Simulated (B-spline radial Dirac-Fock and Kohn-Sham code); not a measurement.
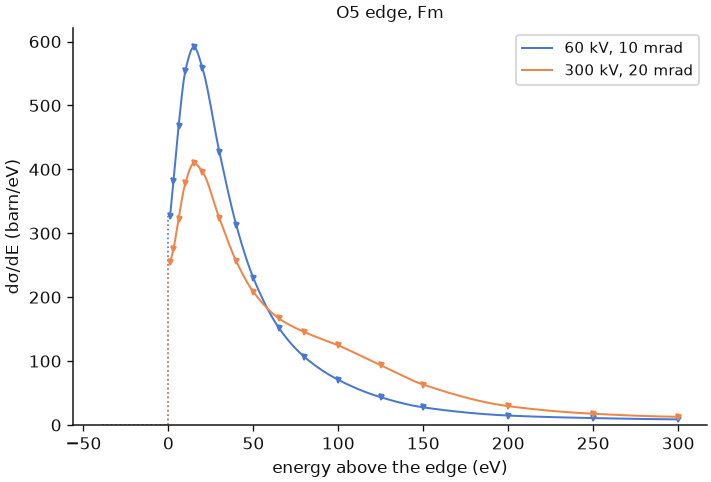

Energy-differential cross section of an inner-shell edge in electron energy loss, for the beam voltage and collection angle in the key. The figure is for the fermium atom, O5 (5d5/2) edge at 138.6 eV (a computed orbital energy). The calculation used the first Born approximation on oscillator strengths in a Dirac–Hartree–Slater potential with a Latter tail, continuum alone (no white lines or fine structure) (a B-spline radial code).

> What partial cross section goes with a 100 eV window at 60 kV, 10 mrad?

27900 barn.
